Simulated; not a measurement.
# LuN: single-point calculation

- system: LuN (Fm-3m, 2 atoms in the cell)
- method: DFT, PBE, plane waves, PAW, spin-polarised

The structure was built on a prototype by a generator; it need not be a known phase. Figures and captions count atoms from 1; the log counts them from 0 in places.

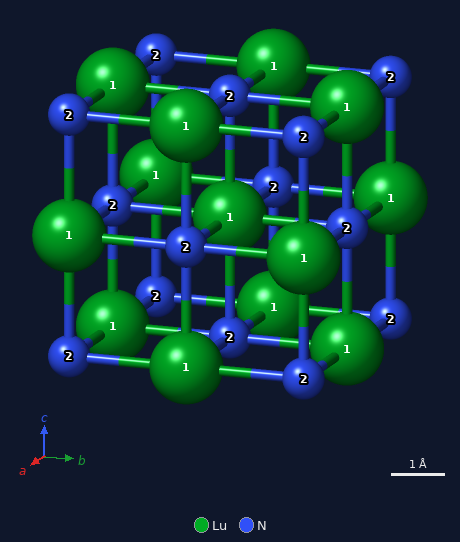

Fig. 1: The input geometry (ball-and-stick view of the cell 4 times as large as that of the calculation, set on its symmetry axes, seen slightly off an axis; atoms are numbered from 1 in the order of the input).

## Input
```yaml
crystal:
  lattice:
    - [0.0, 2.3829990674, 2.3829990674]
    - [2.3829990674, 0.0, 2.3829990674]
    - [2.3829990674, 2.3829990674, 0.0]
  atoms:
    - { symbol: Lu, position: [0.5, 0.5, 0.5] }
    - { symbol: "N", position: [0.0, 0.0, 0.0] }
basis:
  ecutwfc: 420
  ecutrho_ratio: 4
kpoints:
  mp_grid: { grid: [8, 8, 8] }
hamiltonian:
  xc: pbe
scf:
  occupations: { method: gaussian, width: 0.05 }
output:
  forces: true
  stress: true
magnetization:
  spin_polarized: true
```

Run on 4 threads of Arm Neoverse V2, 24 GiB of memory available, shared host.

Launched with:
```bash
dft run input.yaml --threads 4 --pin off --max-ram 6144MiB --backend cpu --events-out ev --progress --plain --runs-dir out
```

## What the program printed
```
Engine: dft, aarch64-unknown-linux-gnu
Pseudopotentials: kind: paw
Pseudopotential: Lu, paw, valence charge 25, recommended cutoff 420 eV (normal), Lu.paw
Pseudopotential: N, paw, valence charge 5, recommended cutoff 420 eV (normal), N.paw
Functional definition: PBE
  parameter kappa = 0.804
  parameter beta = 0.06672455060314922
  exchange = pbe_x(kappa = kappa, mu = beta*pi^2/3)
  correlation = pbe_c(beta = beta)
Crystal: 2 atoms, lattice volume = 27.065 Å³
Basis set: ecut = 420 eV, 531 PW (Γ), exchange–correlation on 48×48×48 points (8 copies of the dense FFT grid, shifted against one another)
Bands: 19, of which v1, the nominal top of the filled ones, is band 15 counted from 1 (14 counted from 0)
Symmetry: 48 space group operations
Space group: Fm-3m (ITA 225), of the structure as read, at distance tolerance 3.0e-5 Å
k-points: 29 of 512
Non-local potential: Lu, projectors of the file, l = 0: 3, l = 1: 2, l = 2: 2, l = 3: 3
Non-local potential: N, projectors of the file, l = 0: 2, l = 1: 2, l = 2: 1
PAW form: soft (Blöchl's): semilocal exchange-correlation on the pseudo side does not see the compensation charge
PAW one-centre angular grid: Lu, 590 points (default); XC on 64 Gauss nodes
PAW one-centre angular grid: N, 110 points (default); XC on 64 Gauss nodes
Initial density: superposition of atomic densities (chi_scale 0.1, normalization cell, long waves kept (reshape's long-wave potential 0.00 eV rms))
Initial wavefunctions: pseudopotential atomic-orbital guess
Functional: x = pbe(κ = 0.804, μ = 0.2195149727645171), c = pbe(β = 0.06672455060314922)
iter 1 solved again at ethr=2.20e-3 eV; its pass at ethr=3.10e-3 eV (dr2=6.61e-1 eV) is discarded
SCF iter   1: F=—  HF=-15119.724639 eV  |F-HF|=—  |Δ(HF+E_count)|=         —  Δρ=2.61e-2 (↑2.61e-2 ↓2.35e-2)  dr2=4.42e-1  dr2_m=1.63e-2  M=0.303 μB ∫|m|=0.303 μB  ethr=2.20e-3  ⟨swp⟩=1.3  Hψ=3888  notcnv=0
Mixer restart at iter 1: flushing history
SCF iter   2: F=—  HF=-15120.034241 eV  |F-HF|=—  |Δ(HF+E_count)|=         —  Δρ=2.93e-2 (↑2.50e-2 ↓2.93e-2)  dr2=6.61e-1  dr2_m=1.48e-2  M=0.000 μB ∫|m|=0.019 μB  β_m=0.30  ethr=1.47e-3  ⟨swp⟩=4.2  Hψ=3167  notcnv=0  defer=1
Mixer restart at iter 2: flushing history
preconditioner: auto → none  [insulator: Δε(μ)=0.220 eV  Ē_g=14.680 eV  σ=0.050 eV  W_gap=1.00  n_scr=14 (ndim 8)  ℏωp=37.8 eV  f_vac=0.000  D(μ)=0.00/eV (n_scr^D=0)  ε∞_Penn≈7.6]
SCF iter   3: F=—  HF=-15119.950743 eV  |F-HF|=—  |Δ(HF+E_count)|=         —  Δρ=1.75e-2 (↑1.75e-2 ↓1.75e-2)  dr2=1.53e-1  dr2_m=0.00e0  M=0.000 μB ∫|m|=0.000 μB  β_m=0.30  ethr=1.47e-3  ⟨swp⟩=7.5  Hψ=2465  notcnv=0
SCF iter   4: F=—  HF=-15119.943674 eV  |F-HF|=—  |Δ(HF+E_count)|=   7.07e-3  Δρ=1.15e-2 (↑1.15e-2 ↓1.15e-2)  dr2=6.96e-2  dr2_m=0.00e0  M=0.000 μB ∫|m|=0.000 μB  β_m=0.56  ethr=5.12e-4  ⟨swp⟩=2.4  Hψ=1144  notcnv=0
SCF iter   5: F=—  HF=-15119.955319 eV  |F-HF|=—  |Δ(HF+E_count)|=   1.16e-2  Δρ=5.72e-3 (↑5.72e-3 ↓5.72e-3)  dr2=2.85e-2  dr2_m=0.00e0  M=0.000 μB ∫|m|=0.000 μB  β_m=0.45  ethr=2.32e-4  ⟨swp⟩=3.0  Hψ=1065  notcnv=0
SCF iter   6: F=—  HF=-15119.948136 eV  |F-HF|=—  |Δ(HF+E_count)|=   7.18e-3  Δρ=8.27e-4 (↑8.27e-4 ↓8.27e-4)  dr2=4.44e-4  dr2_m=0.00e0  M=0.000 μB ∫|m|=0.000 μB  β_m=0.54  ethr=9.51e-5  ⟨swp⟩=2.3  Hψ=1009  notcnv=0
SCF iter   7: F=—  HF=-15119.948480 eV  |F-HF|=—  |Δ(HF+E_count)|=   3.44e-4  Δρ=5.88e-4 (↑5.88e-4 ↓5.88e-4)  dr2=3.09e-4  dr2_m=0.00e0  M=0.000 μB ∫|m|=0.000 μB  β_m=0.54  ethr=1.48e-6  ⟨swp⟩=3.0  Hψ=1354  notcnv=0
SCF iter   8: F=—  HF=-15119.948204 eV  |F-HF|=—  |Δ(HF+E_count)|=   2.76e-4  Δρ=1.47e-4 (↑1.47e-4 ↓1.47e-4)  dr2=6.12e-6  dr2_m=0.00e0  M=0.000 μB ∫|m|=0.000 μB  β_m=0.77  ethr=1.03e-6  ⟨swp⟩=2.3  Hψ=1278  notcnv=0
SCF iter   9: F=—  HF=-15119.948195 eV  |F-HF|=—  |Δ(HF+E_count)|=   9.36e-6  Δρ=2.16e-5 (↑2.16e-5 ↓2.16e-5)  dr2=2.60e-7  dr2_m=0.00e0  M=0.000 μB ∫|m|=0.000 μB  β_m=0.79  ethr=2.04e-8  ⟨swp⟩=3.0  Hψ=1351  notcnv=0
SCF iter  10: F=-15119.948195 eV  HF=-15119.948195 eV  |F-HF|=1.31e-8  |Δ(HF+E_count)|=   3.09e-7  Δρ=2.07e-6 (↑2.07e-6 ↓2.07e-6)  dr2=1.83e-9  dr2_m=0.00e0  M=0.000 μB ∫|m|=0.000 μB  ethr=3.33e-10  ⟨swp⟩=5.8  Hψ=2614  notcnv=0
SCF 1 converged in 10 iterations: F = -15119.948195 eV  dr2 = 1.83e-9
  greatest PAW one-centre occupation: 0.998 electrons in one spin orbital (limit 2), on the Lu atom at site 0 (counted from 0), in its partial waves of l = 0
```

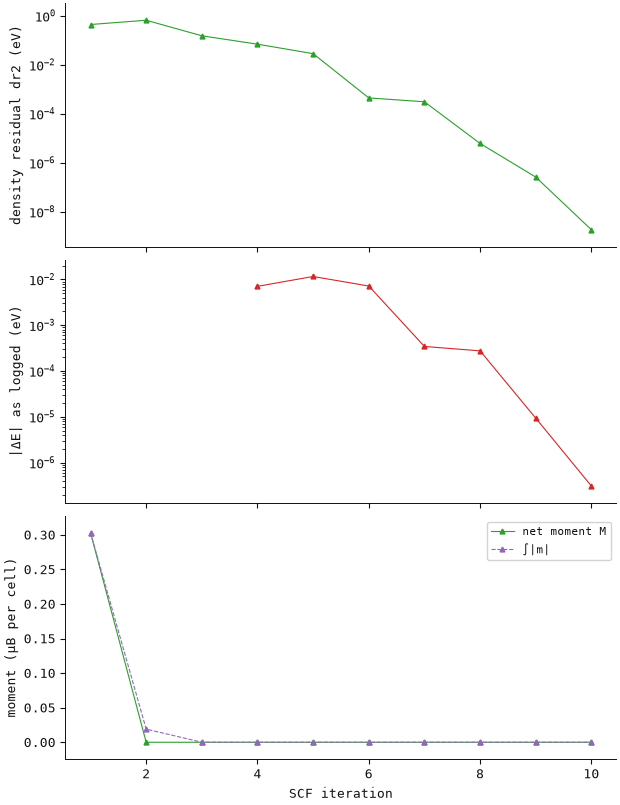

Fig. 2: Convergence of the self-consistent field: density residual dr2, size of the energy change and magnetic moment against the SCF iteration. The residual falls almost steadily, with no more than small rises. The net moment goes from 0.3 to 0.0 μB per cell, and ∫|m| falls to zero.

```
SCF converged after 10 iterations
Magnetization: 0.0000 μB (15.0000 up, 15.0000 down)
Absolute magnetization: 0.0000 μB (∫|ρ↑−ρ↓|)
Spin contamination: 0.0000 ħ² per cell (⟨S²⟩ above its minimum at these occupations)
Per-site moments (μB) at R_I (Å): [(0.0, 0.9829871153025002), (0.0, 0.9829871153025002)]
Free energy (F): -15119.948195 eV
Harris-Foulkes:  -15119.948195 eV  (|F-HF|=1.31e-8)
Internal energy: -15119.948038 eV  (E = F + TS)
E sigma→0 (E₀):  -15119.948116 eV
Entropy (-TS):   -0.000157 eV (-0.078 meV/atom)
Fermi energy:    16.636338 eV
--- Per-component energies (eV) ---
  E_band       = 151.478289
  E_kinetic    = 552.524832
  E_local      = -6177.250778  (includes V_loc(G=0)·N_el)
  E_nonlocal   = 619.585462
  E_hartree    = 2580.226119
  E_xc         = -280.952763
  E_vxc        = -338.259360  (∫ρ·V_xc dr)
  E_paw        = -7500.504425  (= ΣΔE_a)
  E_vpaw       = 334.423014  (= ΣTr[D̂ρ^β])
  E_aug_tail   = 0.000164  (compensation charges beyond the density's cutoff)
  E_ewald      = -4913.576649
  E_smearing   = -0.000157  (= −TS)
  E_closure    = -0.000000  (closes the sum)
  Σ components = -15119.948195   (vs F -15119.948195, Δ=0.00e0)
--- Forces (eV/Å), atoms counted from 1 ---
  atom   1  Lu     0.00000000    -0.00000000    -0.00000000
  atom   2  N     -0.00000000     0.00000000    -0.00000000
  max |Σ_I F_I| component: 1.25e-28 eV/Å
--- Stress (GPa, compression-positive) ---
       -0.499440      -0.000000      -0.000000
       -0.000000      -0.499440       0.000000
       -0.000000       0.000000      -0.499440
  P = ⅓ Tr σ = -0.4994 GPa (-4.994 kbar)
```

## Summary

```json
{"quantity": "outcome", "value": "converged"}
{"quantity": "space group (tolerance 0.01 Å)", "value": "Fm-3m (225)"}
{"quantity": "electrons treated", "value": "30"}
{"quantity": "free energy", "value": "−15119.9482 eV"}
{"quantity": "Fermi energy", "value": "16.636 eV"}
{"quantity": "net moment of the cell", "value": "0.00 μB"}
{"quantity": "integrated absolute moment", "value": "0.00 μB"}
{"quantity": "pressure", "value": "−0.50 GPa"}
{"quantity": "largest force (length of the vector)", "value": "under 0.001 eV/Å"}
{"quantity": "wall time", "value": "0.62 s (CPU time 1.8 s)"}
{"quantity": "peak memory", "value": "0.3 GiB"}
```

## Notes

Settings chosen away from the usual ones: magnetization = {"spin_polarized": true}. The program warns: spin is on but no starting moments are given.
